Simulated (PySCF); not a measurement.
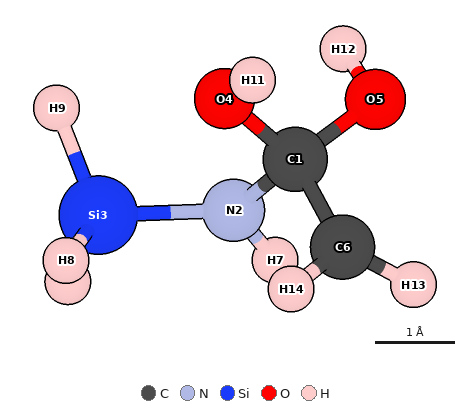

Fig. 1: The structure as given in the input (ball-and-stick view, seen at a tilt; atoms are numbered from 1 in the order of the input).

# Geometry relaxation of C₂H₈NO₂Si

- system: C₂H₈NO₂Si, multiplicity 2, SMILES [CH2]C(O)(O)N[SiH3]
- method: PBE0-D3(BJ)/def2-SVP geometry optimisation, gas phase (PySCF 2.14.0)

**What the program printed**
```
step   0  E = -574.93227330  max force = 0.031287
step   1  E = -574.93913259  max force = 0.003384
step   2  E = -574.93922996  max force = 0.003511
step   3  E = -574.93939802  max force = 0.001513
step   4  E = -574.93945086  max force = 0.000648
step   5  E = -574.93952190  max force = 0.001146
step   6  E = -574.93955085  max force = 0.000947
step   7  E = -574.93956556  max force = 0.000310
optimisation converged
```

**Trajectory as extended XYZ (Å, eV, eV/Å), 8 frames, from step=0 to step=7**
```
14
Properties=species:S:1:pos:R:3:forces:R:3 step=0 energy=-15644.70402
C     0.4754   -0.1217   -0.6814   -0.3381   1.6088  -0.5449
N     0.2626    0.6485    0.5268    0.4344  -0.4551  -0.2484
Si   -0.6779   -0.0389    1.8066    1.2842   0.4267   0.3079
O     0.1834   -1.4147   -0.3270   -0.4067  -0.8745   0.4240
O     1.7684   -0.0063   -1.1485    0.7859  -0.0371   0.2161
C    -0.4637    0.4619   -1.7065    0.2221  -1.0107   0.2299
H     0.4121    1.6402    0.4121    0.0186   0.0842   0.0105
H    -1.9697   -0.4679    1.3721   -1.2772  -0.4523  -0.2368
H     0.0999   -1.1344    2.4153   -0.1020  -0.3008   0.3359
H    -0.7741    1.0901    2.7533   -0.2096   0.1914   0.3671
H     0.0120   -1.9449   -1.1127    0.0428   0.1206  -0.0731
H     2.3629   -0.2850   -0.4194   -0.5366   0.2233  -0.4757
H    -0.1787    1.3323   -2.2639    0.3172   0.5583  -0.3690
H    -1.5192    0.2263   -1.6123   -0.2348  -0.0828   0.0566
14
Properties=species:S:1:pos:R:3:forces:R:3 step=1 energy=-15644.89068
C     0.4610   -0.0718   -0.7156    0.0578  -0.0933   0.1451
N     0.2750    0.6042    0.5467    0.0353   0.0984  -0.1049
Si   -0.6414   -0.0583    1.8799    0.0724  -0.0400   0.0324
O     0.1946   -1.4119   -0.3895   -0.0256  -0.0055   0.0162
O     1.7593    0.0968   -1.1850   -0.1732   0.0803  -0.1644
C    -0.4603    0.4305   -1.7763   -0.0537   0.1723   0.0171
H     0.4181    1.6060    0.4821    0.0209  -0.0330   0.0456
H    -2.0150   -0.4840    1.5013   -0.1589  -0.0436  -0.0493
H     0.0267   -1.2097    2.5563    0.0270   0.0534  -0.0238
H    -0.7591    1.0662    2.8629    0.0415  -0.0050  -0.0550
H     0.0758   -1.8996   -1.2113    0.0173  -0.0254  -0.0400
H     2.3361   -0.1492   -0.4549    0.1173  -0.0423   0.1740
H    -0.1565    1.2967   -2.3715   -0.0056  -0.1089  -0.0039
H    -1.5196    0.1704   -1.7085    0.0274  -0.0074   0.0109
14
Properties=species:S:1:pos:R:3:forces:R:3 step=2 energy=-15644.89332
C     0.4641   -0.0667   -0.6994    0.1355   0.1805  -0.1040
N     0.2994    0.6299    0.5508   -0.0449  -0.1462   0.0139
Si   -0.6405   -0.0661    1.8480   -0.0414  -0.0071   0.1031
O     0.1893   -1.4009   -0.3548    0.0058   0.0286  -0.0075
O     1.7559    0.0885   -1.1880    0.0094  -0.0346  -0.0148
C    -0.4698    0.4337   -1.7510   -0.1259   0.0080   0.0051
H     0.4473    1.6308    0.4945    0.0068  -0.0415  -0.0285
H    -2.0139   -0.4923    1.4365   -0.0100   0.0112  -0.0045
H     0.0318   -1.2194    2.5117    0.0044   0.0221   0.0147
H    -0.7701    1.0451    2.8409   -0.0041   0.0105   0.0145
H     0.0649   -1.8986   -1.1708    0.0034  -0.0034  -0.0027
H     2.3415   -0.1473   -0.4558   -0.0025   0.0178   0.0010
H    -0.1773    1.2692   -2.3899    0.0702  -0.0426   0.0015
H    -1.5279    0.1800   -1.6562   -0.0066  -0.0033   0.0081
14
Properties=species:S:1:pos:R:3:forces:R:3 step=3 energy=-15644.89790
C     0.4642   -0.0720   -0.7086   -0.0193   0.0178  -0.0442
N     0.2861    0.6030    0.5506    0.0028  -0.0426   0.0226
Si   -0.6483   -0.0647    1.8684   -0.0463   0.0081  -0.0309
O     0.1967   -1.4132   -0.3865   -0.0042  -0.0169  -0.0075
O     1.7567    0.0998   -1.1889    0.0588  -0.0251   0.0778
C    -0.4705    0.4373   -1.7559   -0.0529  -0.0114   0.0246
H     0.4405    1.6021    0.4959    0.0124   0.0248   0.0091
H    -2.0347   -0.4833    1.4789    0.0643   0.0121   0.0109
H     0.0250   -1.2077    2.5459   -0.0003  -0.0187   0.0074
H    -0.7517    1.0678    2.8394   -0.0146   0.0061   0.0180
H     0.0851   -1.9000   -1.2113    0.0138   0.0138   0.0141
H     2.3409   -0.1362   -0.4533   -0.0550   0.0306  -0.0730
H    -0.1664    1.2709   -2.3895    0.0413  -0.0001  -0.0398
H    -1.5289    0.1825   -1.6685   -0.0009   0.0015   0.0110
14
Properties=species:S:1:pos:R:3:forces:R:3 step=4 energy=-15644.89934
C     0.4626   -0.0702   -0.7085   -0.0256  -0.0004  -0.0029
N     0.2892    0.6034    0.5526    0.0061  -0.0071   0.0107
Si   -0.6478   -0.0650    1.8686   -0.0105   0.0073  -0.0158
O     0.1966   -1.4110   -0.3834   -0.0042  -0.0260  -0.0096
O     1.7538    0.1004   -1.1926    0.0031   0.0078   0.0125
C    -0.4754    0.4363   -1.7548    0.0053   0.0194   0.0245
H     0.4468    1.6026    0.5005    0.0069   0.0078   0.0049
H    -2.0303   -0.4816    1.4731    0.0207   0.0012   0.0034
H     0.0219   -1.2117    2.5452   -0.0021  -0.0045   0.0043
H    -0.7556    1.0642    2.8443   -0.0053  -0.0016   0.0016
H     0.0883   -1.8989   -1.2076    0.0067  -0.0020   0.0022
H     2.3394   -0.1302   -0.4585   -0.0104   0.0076  -0.0119
H    -0.1596    1.2573   -2.4003    0.0030  -0.0163  -0.0333
H    -1.5354    0.1904   -1.6622    0.0063   0.0066   0.0094
14
Properties=species:S:1:pos:R:3:forces:R:3 step=5 energy=-15644.90127
C     0.4607   -0.0667   -0.7072   -0.0068   0.0064   0.0159
N     0.2983    0.5999    0.5599    0.0076   0.0178  -0.0015
Si   -0.6482   -0.0660    1.8712    0.0403   0.0116  -0.0023
O     0.1970   -1.4095   -0.3847   -0.0028  -0.0008  -0.0044
O     1.7483    0.1049   -1.1997   -0.0404   0.0402  -0.0508
C    -0.4831    0.4408   -1.7481    0.0011   0.0075   0.0156
H     0.4658    1.5983    0.5147   -0.0051  -0.0121  -0.0045
H    -2.0248   -0.4765    1.4622   -0.0386  -0.0154  -0.0073
H     0.0109   -1.2180    2.5512   -0.0027   0.0095  -0.0030
H    -0.7628    1.0600    2.8513    0.0074  -0.0094  -0.0170
H     0.0985   -1.8966   -1.2102   -0.0041  -0.0113  -0.0120
H     2.3378   -0.1160   -0.4683    0.0500  -0.0245   0.0589
H    -0.1593    1.2198   -2.4412    0.0023  -0.0340   0.0127
H    -1.5444    0.2117   -1.6345   -0.0083   0.0145  -0.0002
14
Properties=species:S:1:pos:R:3:forces:R:3 step=6 energy=-15644.90206
C     0.4592   -0.0645   -0.7051   -0.0226  -0.0073   0.0132
N     0.3056    0.5993    0.5637   -0.0008  -0.0049   0.0157
Si   -0.6473   -0.0683    1.8691    0.0232   0.0113   0.0020
O     0.1963   -1.4086   -0.3845    0.0194  -0.0047   0.0061
O     1.7437    0.1088   -1.2048   -0.0134   0.0203  -0.0238
C    -0.4917    0.4432   -1.7388    0.0487   0.0075  -0.0020
H     0.4767    1.5970    0.5213   -0.0110  -0.0070  -0.0100
H    -2.0216   -0.4816    1.4510   -0.0211  -0.0079  -0.0016
H     0.0097   -1.2180    2.5541   -0.0023   0.0024  -0.0017
H    -0.7689    1.0580    2.8471    0.0033  -0.0027  -0.0045
H     0.1019   -1.8954   -1.2110   -0.0102  -0.0010  -0.0023
H     2.3384   -0.1081   -0.4750    0.0143  -0.0162   0.0199
H    -0.1515    1.1874   -2.4605   -0.0293  -0.0051  -0.0111
H    -1.5559    0.2367   -1.6101    0.0018   0.0155   0.0001
14
Properties=species:S:1:pos:R:3:forces:R:3 step=7 energy=-15644.90246
C     0.4593   -0.0634   -0.7049   -0.0057  -0.0007   0.0095
N     0.3064    0.5981    0.5649   -0.0003   0.0050   0.0074
Si   -0.6465   -0.0693    1.8699    0.0054   0.0016  -0.0008
O     0.1966   -1.4080   -0.3853    0.0152  -0.0049  -0.0078
O     1.7437    0.1102   -1.2050    0.0024   0.0086  -0.0004
C    -0.4917    0.4462   -1.7376    0.0159  -0.0094   0.0009
H     0.4761    1.5959    0.5220   -0.0094   0.0016  -0.0037
H    -2.0207   -0.4864    1.4520   -0.0047  -0.0007   0.0017
H     0.0119   -1.2168    2.5571   -0.0009  -0.0010  -0.0011
H    -0.7701    1.0580    2.8459    0.0016   0.0006   0.0003
H     0.1006   -1.8936   -1.2124   -0.0100  -0.0021   0.0003
H     2.3387   -0.1106   -0.4759   -0.0020  -0.0082  -0.0025
H    -0.1530    1.1776   -2.4727   -0.0054  -0.0005  -0.0047
H    -1.5565    0.2484   -1.6015   -0.0021   0.0102   0.0009
```

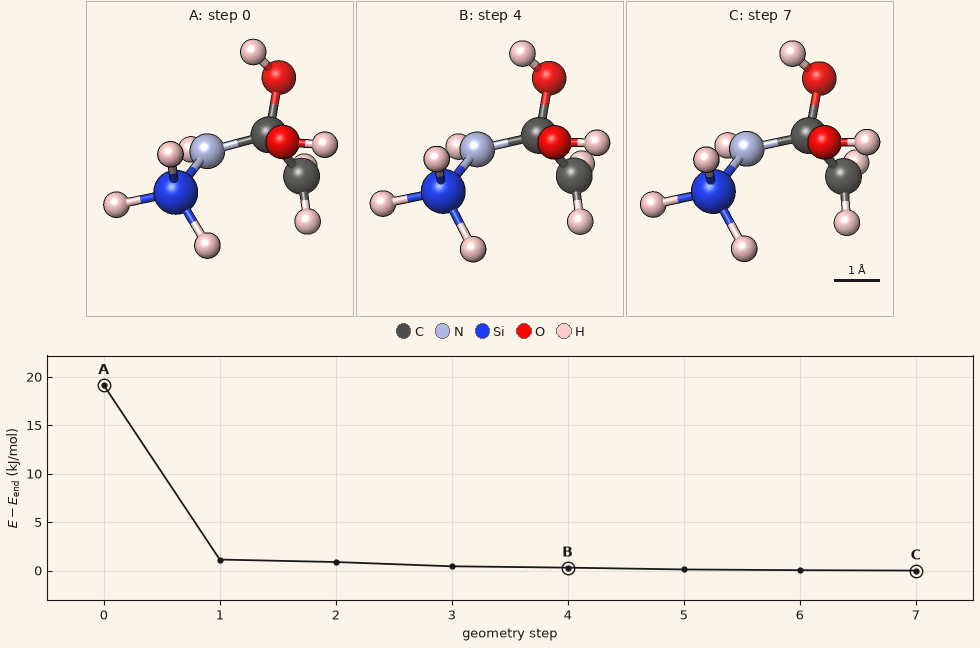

Fig. 2: Frames of the relaxation (ball-and-stick view, seen at a tilt) above the curves, on which the letters mark them (steps are counted from 0).

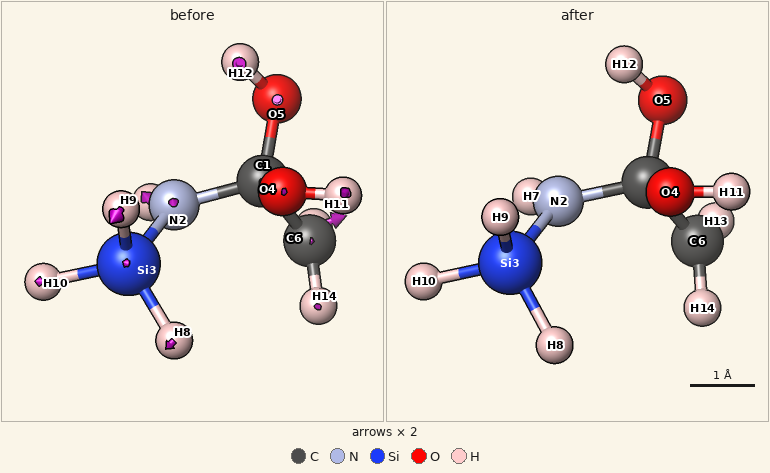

Fig. 3: Before (left) and after (right) the relaxation, at one scale (ball-and-stick view, seen at a tilt). The pink arrows give the displacements, magnified 2 times. Over 7 geometry steps the energy falls by 19.1 kJ/mol. The largest force component goes from 1.6 to 0.016 eV/Å. The atom that moves furthest after the best rigid fit is H13 (0.28 Å). By element the largest moves are H 0.28 Å, O 0.09 Å, N 0.08 Å, Si 0.06 Å, C 0.05 Å. Distances before and after: Si3–H8 1.429 → 1.496 Å, C1–O4 1.372 → 1.407 Å, Si3–H10 1.476 → 1.496 Å, C6–H13 1.072 → 1.091 Å. Among the angles that change: N2–C1–C6 105.7° → 112.7°, N2–Si3–H9 108.3° → 113.4°, Si3–N2–H7 123.7° → 119.9°. (Atoms are counted from 1 in the order of the input.)

The run was set up as follows.

**The input**
```
{"job": {"xc": "PBE0", "basis": "def2-SVP", "d3": "d3bj", "grid": 2, "kind": "geom", "shake": 0.01}, "charge": 0, "multiplicity": 2}
C      0.475399    -0.121738    -0.681346
N      0.262653     0.648465     0.526794
Si    -0.677897    -0.038854     1.806629
O      0.183390    -1.414712    -0.327042
O      1.768394    -0.006311    -1.148534
C     -0.463688     0.461907    -1.706491
H      0.412083     1.640188     0.412109
H     -1.969710    -0.467895     1.372067
H      0.099946    -1.134441     2.415315
H     -0.774084     1.090126     2.753294
H      0.011979    -1.944900    -1.112679
H      2.362866    -0.285038    -0.419454
H     -0.178653     1.332267    -2.263950
H     -1.519156     0.226328    -1.612302
```

The first line tells a small driver script what to run in PySCF; the rest is the geometry in Å.

Command:
```bash
OMP_NUM_THREADS=1 python <driver script> task.json out
```

**Key numbers**

- outcome: converged
- total energy: −574.939566 hartree
- ⟨S²⟩: 0.755
- dipole moment: 0.85 D
- point group: C1
- hardware: 1 CPU thread, shared host
- wall time: 2.5 min
- peak memory: 0.72 GiB

Hardware used: one thread of Arm Neoverse V2. The machine was shared with other jobs.
